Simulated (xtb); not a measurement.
## Molecular dynamics, with input and output: CF2NOSi

CF2NOSi, multiplicity 2, SMILES O=C=N[Si](F)F, computed with GFN2-xTB (xtb 6.7.1).

The geometry was optimised with GFN2-xTB.

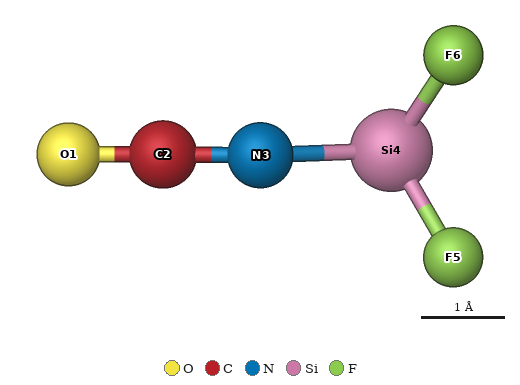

**Figure 1.** The starting structure (ball-and-stick view, seen on its broad side; atoms are numbered from 1 in the order of the input). Bond lengths as drawn: C–N 1.19 Å, C–O 1.15 Å, F–Si 1.60 Å and N–Si 1.70 Å.

The input (geom.xyz):
```
6

O      1.41397    -2.11060     1.18198
C      0.84153    -1.23368     0.70277
N      0.30981    -0.26815     0.24449
Si    -0.88537     0.53454    -0.66495
F     -0.13623     1.43925    -1.74749
F     -1.54373     1.63864     0.28320
```

File xcontrol:
```
$md
   temp=300
   time=0.2
   step=0.25
   dump=20
   hmass=1
   shake=0
   nvt=false
$end
```

Run as:
```bash
xtb geom.xyz -I xcontrol --uhf 1 --gfn 2 --md > out.txt
```

The program's output:
```
* xtb version 6.7.1
   ID    Z sym.   atoms
    1    8 O      1
    2    6 C      2
    3    7 N      3
    4   14 Si     4
    5    9 F      5, 6

           -------------------------------------------------
          |                Calculation Setup                |
           -------------------------------------------------

          program call               : xtb geom.xyz -I xcontrol --uhf 1 --gfn 2 --md
          coordinate file            : geom.xyz
          omp threads                :                     1

           -------------------------------------------------
          |                 G F N 2 - x T B                 |
           -------------------------------------------------

      * Hamiltonian:
        H0-scaling (s, p, d)           1.850000    2.230000    2.230000
        zeta-weighting                 0.500000
      * Dispersion:
        s8                             2.700000
        a1                             0.520000
        a2                             5.000000
        s9                             5.000000
      * Repulsion:
        kExp                           1.500000    1.000000
        rExp                           1.000000
      * Coulomb:
        alpha                          2.000000
        third order                    shell-resolved
        anisotropic                    true
        a3                             3.000000
        a5                             4.000000
        cn-shift                       1.200000
        cn-exp                         4.000000
        max-rad                        5.000000

          ...................................................
          :                      SETUP                      :
          :.................................................:
          :  # basis functions                  30          :
          :  # atomic orbitals                  29          :
          :  # shells                           13          :
          :  # electrons                        33          :
          :  max. iterations                   250          :
          :  Hamiltonian                  GFN2-xTB          :
          :  restarted?                      false          :
          :  GBSA solvation                  false          :
          :  PC potential                    false          :
          :  electronic temp.          300.0000000     K    :
          :  accuracy                    1.0000000          :
          :  -> integral cutoff          0.2500000E+02      :
          :  -> integral neglect         0.1000000E-07      :
          :  -> SCF convergence          0.1000000E-05 Eh   :
          :  -> wf. convergence          0.1000000E-03 e    :
          :  Broyden damping             0.4000000          :
          :  net charge                          0          :
          :  unpaired electrons                  1          :
          ...................................................

 iter      E             dE          RMSdq      gap      omega  full diag
   1    -20.5802821 -0.205803E+02  0.713E+00    3.42       0.0  T
   2    -20.5900879 -0.980577E-02  0.403E+00    3.26       1.0  T
   3    -20.5902496 -0.161712E-03  0.123E+00    3.44       1.0  T
   4    -20.5935216 -0.327197E-02  0.417E-01    3.38       1.0  T
   5    -20.5936015 -0.799080E-04  0.142E-01    3.34       1.0  T
   6    -20.5936269 -0.254398E-04  0.540E-02    3.37       1.0  T
   7    -20.5936385 -0.115662E-04  0.343E-02    3.36       1.2  T
   8    -20.5936395 -0.105124E-05  0.788E-03    3.36       5.2  T
   9    -20.5936396 -0.113456E-06  0.404E-03    3.36      10.1  T
  10    -20.5936397 -0.124255E-07  0.892E-04    3.36      45.8  T
  11    -20.5936397 -0.187246E-08  0.258E-04    3.36     158.3  T

   *** convergence criteria satisfied after 11 iterations ***

         #    Occupation            Energy/Eh            Energy/eV
      -------------------------------------------------------------
         1        2.0000           -0.9018621             -24.5409
       ...           ...                  ...                  ...
        11        2.0000           -0.5442561             -14.8100
        12        2.0000           -0.5328946             -14.5008
        13        2.0000           -0.5282408             -14.3742
        14        2.0000           -0.5255066             -14.2998
        15        2.0000           -0.4843780             -13.1806
        16        2.0000           -0.4770842             -12.9821
        17        1.0000           -0.3581869              -9.7468 (HOMO)
        18                         -0.2345507              -6.3825 (LUMO)
        19                         -0.2344646              -6.3801
        20                         -0.1649273              -4.4879
        21                         -0.1506195              -4.0986
        22                         -0.0632004              -1.7198
       ...                                ...                  ...
        29                          1.3347675              36.3209
      -------------------------------------------------------------
                  HL-Gap            0.1236362 Eh            3.3643 eV
             Fermi-level           -0.3570022 Eh           -9.7145 eV

 SCC (total)                   0 d,  0 h,  0 min,  0.011 sec
 SCC setup                      ...        0 min,  0.000 sec (  1.417%)
 Dispersion                     ...        0 min,  0.000 sec (  0.402%)
 classical contributions        ...        0 min,  0.000 sec (  0.196%)
 integral evaluation            ...        0 min,  0.002 sec ( 14.088%)
 iterations                     ...        0 min,  0.006 sec ( 54.645%)
 molecular gradient             ...        0 min,  0.003 sec ( 26.327%)
 printout                       ...        0 min,  0.000 sec (  2.491%)

         :::::::::::::::::::::::::::::::::::::::::::::::::::::
         ::                     SUMMARY                     ::
         :::::::::::::::::::::::::::::::::::::::::::::::::::::
         :: total energy             -20.419452063389 Eh    ::
         :: gradient norm              0.000098619289 Eh/a0 ::
         :: HOMO-LUMO gap              3.364312363404 eV    ::
         ::.................................................::
         :: SCC energy               -20.593639572715 Eh    ::
         :: -> isotropic ES            0.051034206956 Eh    ::
         :: -> anisotropic ES          0.002263923072 Eh    ::
         :: -> anisotropic XC          0.001795158806 Eh    ::
         :: -> dispersion             -0.003550253018 Eh    ::
         :: repulsion energy           0.174187509326 Eh    ::
         :: add. restraining           0.000000000000 Eh    ::
         :: total charge               0.000000000000 e     ::
         :::::::::::::::::::::::::::::::::::::::::::::::::::::

           -------------------------------------------------
          |                Property Printout                |
           -------------------------------------------------

    * Orbital Energies and Occupations

         #    Occupation            Energy/Eh            Energy/eV
      -------------------------------------------------------------
         1        2.0000           -0.9018621             -24.5409
       ...           ...                  ...                  ...
         5        2.0000           -0.6695036             -18.2181
         6        2.0000           -0.6110200             -16.6267
         7        2.0000           -0.6105583             -16.6141
         8        2.0000           -0.6036517             -16.4262
         9        2.0000           -0.5552718             -15.1097
        10        2.0000           -0.5528516             -15.0439
        11        2.0000           -0.5442561             -14.8100
        12        2.0000           -0.5328946             -14.5008
        13        2.0000           -0.5282408             -14.3742
        14        2.0000           -0.5255066             -14.2998
        15        2.0000           -0.4843780             -13.1806
        16        2.0000           -0.4770842             -12.9821
        17        1.0000           -0.3581869              -9.7468 (HOMO)
        18                         -0.2345507              -6.3825 (LUMO)
        19                         -0.2344646              -6.3801
        20                         -0.1649273              -4.4879
        21                         -0.1506195              -4.0986
        22                         -0.0632004              -1.7198
        23                          0.0180883               0.4922
        24                          0.0362609               0.9867
        25                          0.1955767               5.3219
        26                          0.4646199              12.6430
        27                          0.7708654              20.9763
        28                          0.9306755              25.3250
        29                          1.3347675              36.3209
      -------------------------------------------------------------
                  HL-Gap            0.1236362 Eh            3.3643 eV
             Fermi-level           -0.3570022 Eh           -9.7145 eV

     #   Z          covCN         q      C6AA      α(0)
     1   8 O        0.856    -0.234    18.632     5.787
     2   6 C        1.789     0.331    23.823     7.889
     3   7 N        1.732    -0.246    27.184     7.714
     4  14 Si       2.254     0.584   174.278    28.371
     5   9 F        0.705    -0.218    11.433     3.993
     6   9 F        0.705    -0.218    11.433     3.993

 Mol. C6AA /au·bohr⁶  :       1124.792923
 Mol. C8AA /au·bohr⁸  :      41948.515788
 Mol. α(0) /au        :         57.746997

Wiberg/Mayer (AO) data.
largest (>0.10) Wiberg bond orders for each atom

 ---------------------------------------------------------------------------
     #   Z sym  total        # sym  WBO       # sym  WBO       # sym  WBO
 ---------------------------------------------------------------------------
     1   8 O    2.380 --     2 C    1.942     3 N    0.333
     2   6 C    3.945 --     3 N    1.947     1 O    1.942
     3   7 N    3.418 --     2 C    1.947     4 Si   1.036     1 O    0.333
     4  14 Si   3.454 --     6 F    1.141     5 F    1.141     3 N    1.036
     5   9 F    1.254 --     4 Si   1.141
     6   9 F    1.254 --     4 Si   1.141
 ---------------------------------------------------------------------------

Topologies differ in total number of bonds
Writing topology from bond orders to xtbtopo.mol

molecular dipole:
                 x           y           z       tot (Debye)
 q only:       -0.528      -0.392      -0.327
   full:       -0.454      -0.420      -0.275       1.721
molecular quadrupole (traceless):
                xx          xy          yy          xz          yz          zz
 q only:        2.471       3.708      -3.439       0.929       2.957       0.969
  q+dip:        2.442       3.951      -3.195       1.125       3.066       0.753
   full:        2.746       4.428      -4.017       0.685       3.558       1.271

           -------------------------------------------------
          | TOTAL ENERGY              -20.419452063389 Eh   |
          | GRADIENT NORM               0.000098619289 Eh/α |
          | HOMO-LUMO GAP               3.364312363404 eV   |
           -------------------------------------------------
           -------------------------------------------------
          |               Molecular Dynamics                |
           -------------------------------------------------
 trajectories on xtb.trj or xtb.trj.<n>

 MD time /ps        :    0.20
 dt /fs             :    0.25
 SCC accuracy       :    2.00
 temperature /K     :  300.00
 max steps          :   800
 block length (av.) :  5000
 dumpstep(trj) /fs  :   20.00    80
 dumpstep(coords)/fs: 1000.00  4000
 H atoms mass (amu) :     1
 # deg. of freedom  :    18
 SHAKE off
         time (ps)    <Epot>      Ekin   <T>   T     Etot       error
      0    0.00      0.00000   0.0171    0.    0.   -20.40235    0.0000
    200    0.05    -20.31178   0.0035  270.  123.   -20.40577    0.0002
    400    0.10    -20.36254   0.0085  273.  299.   -20.40555   -0.0001
    600    0.15    -20.37872   0.0047  247.  164.   -20.40565    0.0000
 average properties
 Epot               :  -20.387099315590749
 Epot (accurate SCC):  -20.412541864611757
 Ekin               :   6.9428841345115485E-003
 Etot               :  -20.380156431456236
 T                  :   243.59905291645100
 normal exit of md()

------------------------------------------------------------------------
------------------------------------------------------------------------
 total:
 *  cpu-time:     0 d,  0 h,  0 min,  5.843 sec
 * ratio c/w:     0.993 speedup
 SCF:
 *  cpu-time:     0 d,  0 h,  0 min,  0.011 sec
 * ratio c/w:     1.000 speedup
 MD:
 *  cpu-time:     0 d,  0 h,  0 min,  5.812 sec
 * ratio c/w:     0.993 speedup
```

Standard error:
```
normal termination of xtb
```

Trajectory as extended XYZ (Å, eV, eV/Å), 10 frames, from step=0 to step=9:
```
6
Properties=species:S:1:pos:R:3 step=0 time_fs=0.0 energy=-555.64160
O     1.4140   -2.1106    1.1820
C     0.8415   -1.2337    0.7028
N     0.3098   -0.2681    0.2445
Si   -0.8854    0.5345   -0.6650
F    -0.1362    1.4392   -1.7475
F    -1.5437    1.6386    0.2832
6
Properties=species:S:1:pos:R:3 step=1 time_fs=20.0 energy=-555.51683
O     1.4823   -2.0753    1.0750
C     0.7467   -1.2613    0.7454
N     0.2147   -0.2480    0.4014
Si   -0.8501    0.5243   -0.6848
F    -0.1199    1.4145   -1.7828
F    -1.5420    1.6517    0.2951
6
Properties=species:S:1:pos:R:3 step=2 time_fs=40.0 energy=-555.54282
O     1.4857   -2.0975    1.0133
C     0.8536   -1.1768    0.7092
N     0.0770   -0.2840    0.5354
Si   -0.8627    0.5367   -0.6630
F    -0.0836    1.3902   -1.7981
F    -1.5288    1.6496    0.2543
6
Properties=species:S:1:pos:R:3 step=3 time_fs=60.0 energy=-555.51698
O     1.5230   -2.0629    0.9432
C     0.8402   -1.1745    0.7126
N     0.0230   -0.3075    0.5352
Si   -0.8504    0.5130   -0.6407
F    -0.0545    1.3308   -1.7391
F    -1.5592    1.7306    0.2195
6
Properties=species:S:1:pos:R:3 step=4 time_fs=80.0 energy=-555.51651
O     1.6237   -2.0273    0.9030
C     0.7565   -1.2716    0.7080
N     0.0634   -0.3099    0.5352
Si   -0.9378    0.5391   -0.6045
F     0.0182    1.2865   -1.6840
F    -1.5644    1.7694    0.1476
6
Properties=species:S:1:pos:R:3 step=5 time_fs=100.0 energy=-555.49527
O     1.6143   -2.0200    0.8969
C     0.8569   -1.2072    0.6292
N     0.0158   -0.3480    0.4816
Si   -0.9544    0.5100   -0.5910
F     0.0531    1.2101   -1.5861
F    -1.5952    1.8702    0.1242
6
Properties=species:S:1:pos:R:3 step=6 time_fs=120.0 energy=-555.43213
O     1.6283   -2.0208    0.8825
C     0.9078   -1.1437    0.6042
N    -0.0197   -0.4088    0.4702
Si   -1.0141    0.5511   -0.5572
F     0.1094    1.1713   -1.5607
F    -1.5810    1.8536    0.0852
6
Properties=species:S:1:pos:R:3 step=7 time_fs=140.0 energy=-555.42059
O     1.6846   -1.9363    0.8384
C     0.7892   -1.2607    0.6544
N    -0.0421   -0.3979    0.4893
Si   -0.9712    0.5269   -0.5921
F     0.1052    1.1491   -1.5577
F    -1.5961    1.9063    0.1250
6
Properties=species:S:1:pos:R:3 step=8 time_fs=160.0 energy=-555.49176
O     1.6852   -1.9067    0.8232
C     0.7534   -1.2268    0.6462
N    -0.1150   -0.4254    0.5705
Si   -0.9687    0.5499   -0.5740
F     0.1182    1.1822   -1.6229
F    -1.5369    1.8131    0.1216
6
Properties=species:S:1:pos:R:3 step=9 time_fs=180.0 energy=-555.35755
O     1.6043   -1.8981    0.8140
C     0.8244   -1.1030    0.6565
N    -0.1961   -0.4531    0.5993
Si   -0.9015    0.4920   -0.6267
F     0.0762    1.1984   -1.6380
F    -1.5113    1.8175    0.1947
```

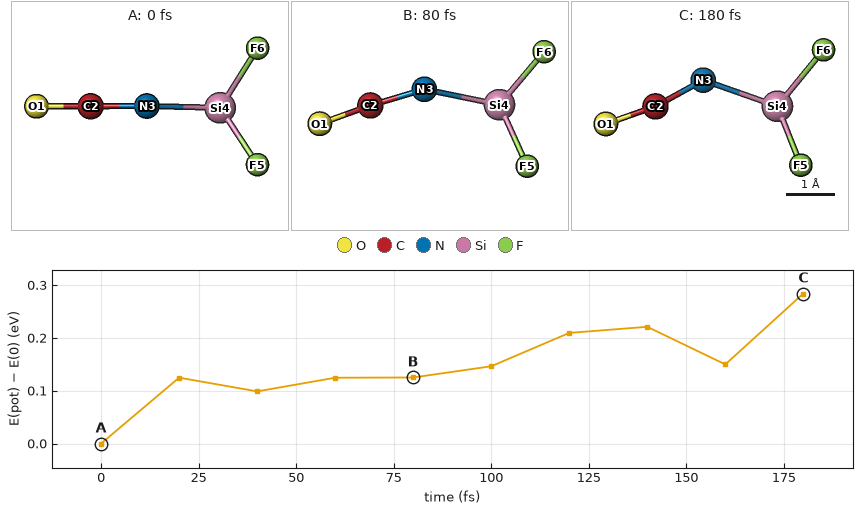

**Figure 2.** Frames of the molecular dynamics (ball-and-stick, seen at an oblique angle) above the curves, on which the letters mark them. The trajectory kept here has 10 frames over 180 fs. The potential energy ends 0.284 eV above its first value. After an unweighted best fit of the last frame on the first, the root-mean-square displacement is 0.37 Å, and N3 has moved furthest (0.64 Å).

Results in brief:

```csv
quantity,value
outcome,finished
trajectory,"10 frames kept, 180 fs"
electrons treated,33
potential energy (first step),−20.419452 hartree
dispersion energy (first step),−0.003550 hartree
basis functions (first step),30
hardware,"1 thread of Intel Xeon @ 2.50GHz (Skylake/Cascade Lake), 189 GiB of memory available, shared host"
wall time,6 s
peak memory,0.071 GiB
```

Notes:

Settings chosen away from the usual ones: method = gfn2-xtb; task = md; geo = {"prev": "A"}; x = {"md_temperature": 300, "md_time": 0.2, "time_step": 0.25, "md_dump": 20, "hydrogen_mass": 1, "shake": 0, "nvt": "false"}. The record of the run, not the program, notes: no spin polarisation: high-spin states lie too high. So short a trajectory is not equilibrated.
